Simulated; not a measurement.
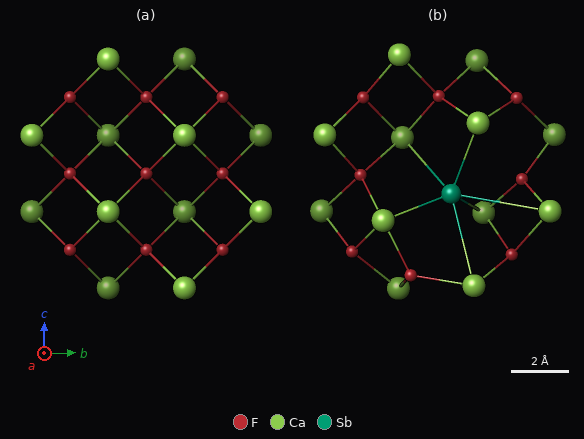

Left: perfect CaF2. Right: the same region with one point defect, after relaxing the atoms in a supercell of 96 sites. Style: ball-and-stick. Shown: the atoms within 5.4 Å of one point, in a slice 5.0 Å thick across the line of sight, along the a axis.

All numbers below come from DFT, PBEsol, PAW, plane waves. Settings: plane-wave cutoff 420 eV; k-point mesh 1 × 1 × 1; mesh shifted by (0.25, 0.25, 0.25); collinear spin. Fermi-Dirac smearing of 0.01 eV. A uniform background neutralises the charged cell. The axes drawn are those of the host's conventional cell.

> Which defect is it?

A fluorine atom is replaced by antimony.

The charge state of the cell is −1.

> How does the lattice respond?

In the host the F atom has 4 Ca at 2.35 Å, 6 F at 2.71 Å; the Sb atom ends with 4 Ca at 2.73 to 3.28 Å, 5 F at 2.79 to 3.25 Å. Of the host's atoms, a fluorine atom moves furthest from its site, by 1.67 Å. The Sb atom itself moves 1.09 Å from where it was put. The cell's net moment is 1.00 μB.

Limits of the set-up: the cell is charged, on a uniform background, and energies carry no finite-size correction.

Cost: the PBEsol relaxation behind this (96 atoms in its input) took 23 s of wall time on one NVIDIA GB200 GPU, with 8 threads of Arm Neoverse V2. The command was `dft run in.yaml --threads 8 --pin off --max-ram 118750MiB --runs-dir r --events-out ev --progress --plain --backend cuda --devices 0, --max-vram 170GiB`. The machine was shared, so the time is rough. The program was a development build.
